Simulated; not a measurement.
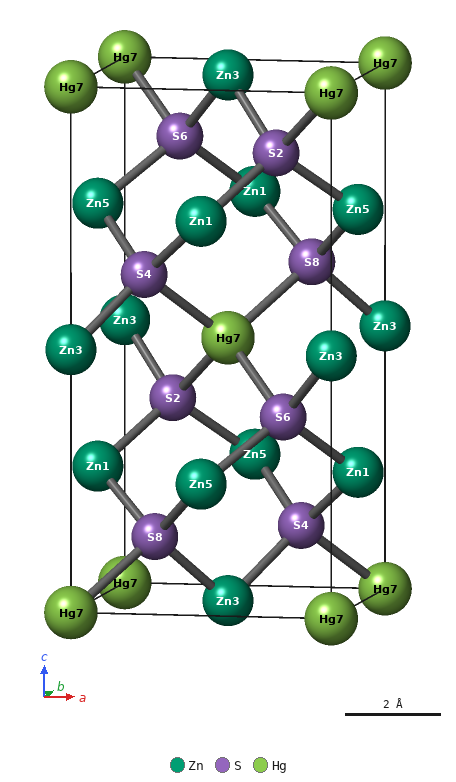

Fig. 1: The input geometry (ball-and-stick view of the cell 2 times as large as that of the calculation, set on its symmetry axes, seen slightly off an axis; atoms are numbered from 1 in the order of the input). An atom can appear more than once, as a periodic image. Near neighbours in the periodic cell (some may lie outside the picture): Zn has 4 S at 2.36 to 2.38 Å; S has 1 Hg at 2.58 Å and 3 Zn at 2.36 to 2.38 Å; Hg has 4 S at 2.58 Å.

Zn$_{3}$HgS$_{4}$: single-point calculation

- system: Zn$_{3}$HgS$_{4}$ (I-42m, 8 atoms in the cell)
- method: DFT, PBE, plane waves, PAW, no spin polarisation

The structure was built on a prototype by a generator; it need not be a known phase. The geometry comes from this level: r2SCAN (a point of a series of volumes). It belongs to a series of runs on one base structure; here: volume +4%. Figures and captions count atoms from 1; the log counts them from 0 in places.

**Input file**
```yaml
crystal:
  lattice:
    - [-2.7988123273, 2.7988123273, 5.5726324266]
    - [2.7988123273, -2.7988123273, 5.5726324266]
    - [2.7988123273, 2.7988123273, -5.5726324266]
  atoms:
    - { symbol: Zn, position: [0.75, 0.25, 0.5] }
    - { symbol: S, position: [0.134648626, 0.6005621594, 0.0] }
    - { symbol: Zn, position: [0.5, 0.5, 0.0] }
    - { symbol: S, position: [0.865351374, 0.865351374, 0.4659135334] }
    - { symbol: Zn, position: [0.25, 0.75, 0.5] }
    - { symbol: S, position: [0.6005621594, 0.134648626, 0.0] }
    - { symbol: Hg, position: [0.0, 0.0, 0.0] }
    - { symbol: S, position: [0.3994378406, 0.3994378406, 0.5340864666] }
kpoints:
  mp_grid: { grid: [2, 2, 2] }
hamiltonian:
  xc: pbe
scf:
  occupations: { method: fermi_dirac, width: 0.02 }
  n_extra_bands: 6
output:
  forces: true
  stress: true
  eigenvalues: true
basis:
  ecutwfc: 260
```

Launch command:
```bash
dft run input.yaml --threads 2 --pin off --max-ram 3686MiB --backend cpu --events-out ev --progress --plain --runs-dir out
```

**What the program printed**
```
Warning: basis.ecutwfc = 260 eV is below the records' recommended 420 eV, and the density's cutoff is lower with it unless basis.ecutrho_ratio is high enough to keep the records' density cutoff: compare with a run at a higher cutoff
scf.n_extra_bands = 6 over 40 filled bands (N_el = 80.0): the run solves 46 bands
Engine: dft, aarch64-unknown-linux-gnu
Pseudopotentials: kind: paw
Pseudopotential: Zn, paw, valence charge 12, recommended cutoff 420 eV (normal), Zn.paw
Pseudopotential: S, paw, valence charge 6, recommended cutoff 420 eV (normal), S.paw
Pseudopotential: Hg, paw, valence charge 20, recommended cutoff 420 eV (normal), Hg.paw
Functional definition: PBE
  parameter kappa = 0.804
  parameter beta = 0.06672455060314922
  exchange = pbe_x(kappa = kappa, mu = beta*pi^2/3)
  correlation = pbe_c(beta = beta)
Crystal: 8 atoms, lattice volume = 174.610 Å³
Basis set: ecut = 260 eV, 1671 PW (Γ), exchange–correlation on 72×72×72 points (8 copies of the dense FFT grid, shifted against one another)
Bands: 46, of which v1, the nominal top of the filled ones, is band 40 counted from 1 (39 counted from 0)
Symmetry: 8 space group operations
Space group: I-42m (ITA 121), of the structure as read, at distance tolerance 5.6e-5 Å
k-points: 4 of 8
Non-local potential: Zn, projectors of the file, l = 0: 2, l = 1: 2, l = 2: 3, l = 3: 1
Non-local potential: S, projectors of the file, l = 0: 2, l = 1: 2, l = 2: 2
Non-local potential: Hg, projectors of the file, l = 0: 3, l = 1: 2, l = 2: 2, l = 3: 1
PAW form: soft (Blöchl's): semilocal exchange-correlation on the pseudo side does not see the compensation charge
PAW one-centre angular grid: Zn, 590 points (default); XC on 64 Gauss nodes
PAW one-centre angular grid: S, 110 points (default); XC on 64 Gauss nodes
PAW one-centre angular grid: Hg, 590 points (default); XC on 64 Gauss nodes
Initial density: superposition of atomic densities (neutral atoms: chi_scale 0, normalization atom), corrected by the library's trained network
Initial wavefunctions: pseudopotential atomic-orbital guess
Functional: x = pbe(κ = 0.804, μ = 0.2195149727645171), c = pbe(β = 0.06672455060314922)
SCF iter   1: F=—  HF=-27380.707789 eV  |F-HF|=—  |Δ(HF+E_count)|=         —  Δρ=1.19e-2  dr2=1.06e-1  ethr=1.77e-3  ⟨swp⟩=9.2  Hψ=713  notcnv=0
preconditioner: auto → Resta (q_TF=auto, 2.395 Å⁻¹)  ε∞=6.9  [insulator: Δε(μ)=1.122 eV  Ē_g=9.847 eV  σ=0.020 eV  W_gap=1.00  n_scr=36 (ndim 8)  ℏωp=23.8 eV  f_vac=0.061  D(μ)=0.00/eV (n_scr^D=0)  ε∞_Penn≈6.9]
SCF iter   2: F=—  HF=-27380.457630 eV  |F-HF|=—  |Δ(HF+E_count)|=   2.50e-1  Δρ=1.27e-2  dr2=1.57e-1  ethr=1.33e-4  ⟨swp⟩=2.0  Hψ=390  notcnv=0  defer=6
SCF iter   3: F=—  HF=-27380.451019 eV  |F-HF|=—  |Δ(HF+E_count)|=   6.61e-3  Δρ=4.85e-3  dr2=2.53e-2  ethr=1.33e-4  ⟨swp⟩=2.0  Hψ=319  notcnv=0  defer=6
SCF iter   4: F=—  HF=-27380.440682 eV  |F-HF|=—  |Δ(HF+E_count)|=   1.03e-2  Δρ=5.10e-4  dr2=3.79e-4  ethr=3.16e-5  ⟨swp⟩=2.0  Hψ=233  notcnv=0  defer=7
SCF iter   5: F=—  HF=-27380.440827 eV  |F-HF|=—  |Δ(HF+E_count)|=   1.45e-4  Δρ=2.45e-4  dr2=5.22e-5  ethr=4.74e-7  ⟨swp⟩=2.0  Hψ=305  notcnv=0  defer=7
SCF iter   6: F=—  HF=-27380.440892 eV  |F-HF|=—  |Δ(HF+E_count)|=   6.51e-5  Δρ=5.48e-5  dr2=6.95e-6  ethr=6.53e-8  ⟨swp⟩=2.0  Hψ=269  notcnv=0  defer=7
SCF iter   7: F=—  HF=-27380.440895 eV  |F-HF|=—  |Δ(HF+E_count)|=   3.36e-6  Δρ=4.25e-5  dr2=2.50e-6  ethr=8.69e-9  ⟨swp⟩=2.0  Hψ=305  notcnv=0  defer=7
SCF iter   8: F=—  HF=-27380.440896 eV  |F-HF|=—  |Δ(HF+E_count)|=   6.06e-7  Δρ=1.24e-5  dr2=2.26e-7  ethr=3.13e-9  ⟨swp⟩=2.0  Hψ=305  notcnv=0  defer=7
SCF iter   9: F=-27380.440896 eV  HF=-27380.440896 eV  |F-HF|=2.90e-8  |Δ(HF+E_count)|=   3.02e-7  Δρ=2.55e-6  dr2=1.18e-8  ethr=1.25e-10  ⟨swp⟩=9.2  Hψ=742  notcnv=0
SCF 1 converged in 9 iterations: F = -27380.440896 eV  dr2 = 1.18e-8
  greatest PAW one-centre occupation: 1.003 electrons in one spin orbital (limit 2), on the Hg atom at site 6 (counted from 0), in its partial waves of l = 1
SCF converged after 9 iterations
Free energy (F): -27380.440896 eV
Harris-Foulkes:  -27380.440896 eV  (|F-HF|=2.90e-8)
Internal energy: -27380.440896 eV  (E = F + TS)
E sigma→0 (E₀):  -27380.440896 eV
Fermi energy:    6.605532 eV
--- Per-component energies (eV) ---
  E_band       = -532.037670
  E_kinetic    = 1429.191983
  E_local      = -9732.658412  (includes V_loc(G=0)·N_el)
  E_nonlocal   = 2061.112190
  E_hartree    = 4099.587899
  E_xc         = -1018.347298
  E_vxc        = -765.242225  (∫ρ·V_xc dr)
  E_paw        = -17861.705093  (= ΣΔE_a)
  E_vpaw       = -1723.534617  (= ΣTr[D̂ρ^β])
  E_aug_tail   = -0.086600  (compensation charges beyond the density's cutoff)
  E_ewald      = -6357.535565
  E_smearing   = -0.000000  (= −TS)
  E_closure    = 0.000000  (closes the sum)
  Σ components = -27380.440896   (vs F -27380.440896, Δ=0.00e0)
--- Forces (eV/Å), atoms counted from 1 ---
  atom   1  Zn     0.00000000     0.00000000    -0.00000000
  atom   2  S      0.02382141    -0.02382141     0.00594380
  atom   3  Zn     0.00000000     0.00000000     0.00000000
  atom   4  S      0.02382141     0.02382141    -0.00594380
  atom   5  Zn     0.00000000     0.00000000    -0.00000000
  atom   6  S     -0.02382141     0.02382141     0.00594380
  atom   7  Hg    -0.00000000     0.00000000     0.00000000
  atom   8  S     -0.02382141    -0.02382141    -0.00594380
  max |Σ_I F_I| component: 1.39e-17 eV/Å
--- Stress (GPa, compression-positive) ---
        0.216179       0.000000       0.000000
        0.000000       0.216179       0.000000
        0.000000       0.000000       0.098849
  P = ⅓ Tr σ = 0.1771 GPa (1.771 kbar)
--- Band table (eV) ---
  k-point 0: bands = ["-108.2669", "-56.5926", "-56.5926", "-56.5843", "-6.8352", "-5.8277", "-5.8151", "-5.8151", "-0.7564", "-0.7564", "-0.7459", "-0.7011", "-0.6399", "-0.6022", "-0.5533", "-0.5533", "-0.4207", "-0.4147", "-0.4106", "-0.3954", "-0.3645", "-0.3645", "-0.3194", "0.0053", "0.0688", "0.1045", "0.2891", "0.2891", "1.3776", "1.5425", "1.5712", "3.3895", "3.3895", "3.4016", "3.6763", "3.9857", "3.9857", "5.9222", "6.0030", "6.0030", "7.1940", "9.4873", "9.5816", "11.4756", "11.6804", "11.6804"]
  k-point 1: bands = ["-108.2664", "-56.5909", "-56.5858", "-56.5857", "-6.1469", "-6.0806", "-6.0692", "-6.0311", "-0.7050", "-0.6970", "-0.6915", "-0.6576", "-0.6444", "-0.5988", "-0.5662", "-0.5420", "-0.4860", "-0.4172", "-0.4042", "-0.3788", "-0.3673", "-0.3660", "-0.2442", "-0.1362", "0.0691", "0.1559", "0.1789", "0.2009", "0.9035", "1.0474", "2.0012", "2.1971", "3.6266", "3.7526", "4.8510", "5.0110", "5.0716", "5.1949", "5.4325", "5.4348", "8.2665", "9.0387", "10.3174", "10.3974", "12.1872", "12.3740"]
  k-point 2: bands = ["-108.2665", "-56.5909", "-56.5878", "-56.5846", "-6.3360", "-6.2404", "-5.8953", "-5.8842", "-0.6980", "-0.6888", "-0.6818", "-0.6647", "-0.6465", "-0.6243", "-0.6037", "-0.5746", "-0.5295", "-0.4548", "-0.4384", "-0.4066", "-0.3742", "-0.3660", "-0.3311", "-0.1630", "0.0715", "0.1115", "0.1414", "0.1927", "1.5230", "1.6411", "2.6226", "2.9793", "3.2780", "3.2962", "4.2437", "4.2477", "4.3905", "4.7645", "5.1412", "5.2564", "9.2686", "10.2218", "10.8697", "11.1861", "11.2257", "11.3878"]
  k-point 3: bands = ["-108.2667", "-56.5923", "-56.5923", "-56.5859", "-6.4336", "-6.2941", "-5.8165", "-5.8165", "-0.7406", "-0.7305", "-0.7264", "-0.6743", "-0.6743", "-0.6458", "-0.6129", "-0.6129", "-0.5675", "-0.4376", "-0.3870", "-0.3818", "-0.3818", "-0.3784", "-0.3664", "-0.1703", "0.0156", "0.0908", "0.0908", "0.1144", "1.4488", "1.5512", "3.1405", "3.3451", "3.8629", "3.9018", "3.9018", "4.3160", "4.5993", "4.5993", "5.1311", "5.1311", "8.7231", "9.6059", "9.6059", "9.9144", "10.3863", "10.4042"]
```

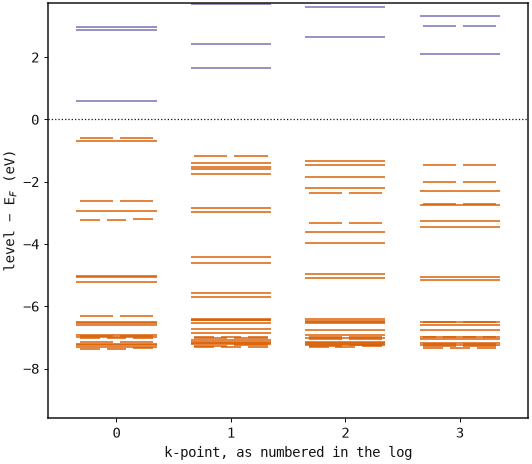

Fig. 2: Kohn–Sham levels near the Fermi level (dotted) at the few k-points that the log prints; levels within 0.02 eV of each other stand side by side. Among these points the highest filled and lowest empty levels are 1.19 eV apart, which is the gap on the mesh.

**Key numbers**

- outcome: converged
- space group (tolerance 0.01 Å): I-42m (121)
- electrons treated: 80
- free energy: −27380.4409 eV
- Fermi energy: 6.606 eV
- gap on the k-point mesh: 1.19 eV
- pressure: 0.18 GPa
- largest force (length of the vector): 0.034 eV/Å
- hardware: 2 threads of Arm Neoverse V2, 24 GiB of memory available, shared host
- wall time: 0.83 s (CPU time 1.5 s)
- peak memory: 0.35 GiB

The program warns: the cutoff is below the recommended one. So coarse a mesh can miss the band edges, so the true gap of this method can be much smaller, or zero. Spin–orbit coupling is left out, which matters for Hg. The k-point mesh is coarse for a cell of this size, so the results may not be converged.
